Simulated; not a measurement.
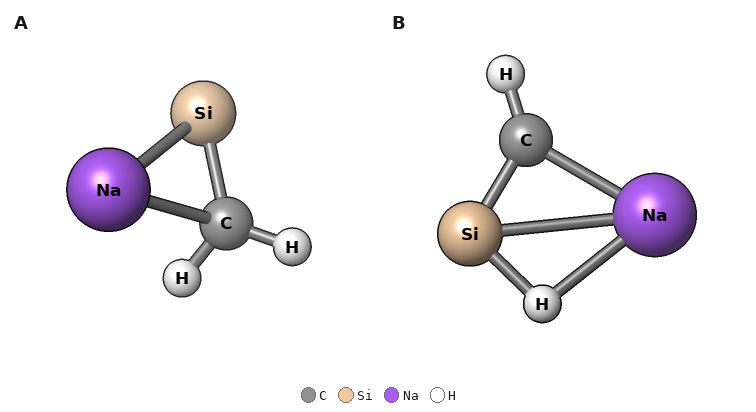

2 stationary structures of one formula. The species is neutral and a spin doublet. Geometries: PBE0-D4/def2-TZVP. Electronic energies: UHF-CCSD(T) (frozen core)/def2-TZVPP, without zero-point energy. No frequency run is at hand to confirm each as a minimum.

Question: Rank them by energy, lowest first.

Answer: A is lowest (C1); B lies 79.7 kJ/mol above it (Cs).

Give E(B) − E(A) in kJ/mol at these levels too: UHF-CCSD(T) (frozen core)/def2-TZVPP; PBE-D4/def2-TZVPP; ωB97M-V/def2-TZVPP; r2SCAN-D4/def2-TZVPP; PBE0-D4/def2-TZVPP; B3LYP-D4/def2-TZVPP; PBE0-D4/def2-TZVP.

```tsv
level	E(B) − E(A) (kJ/mol)
UHF-CCSD(T) (frozen core)/def2-TZVPP	+79.7
PBE-D4/def2-TZVPP	+80.1
ωB97M-V/def2-TZVPP	+85.0
r2SCAN-D4/def2-TZVPP	+74.4
PBE0-D4/def2-TZVPP	+86.9
B3LYP-D4/def2-TZVPP	+79.0
PBE0-D4/def2-TZVP	+86.8
```

The determinant isn't a pure spin state (⟨S²⟩ up to 1.04).

Run times: 14 timed runs behind this (inputs of 5 atoms) took 3.4 s to 2 min of wall time each (median 7 s), on 2 threads of Intel Xeon Platinum 8259CL. The hosts were shared with other jobs. The program was a development build.
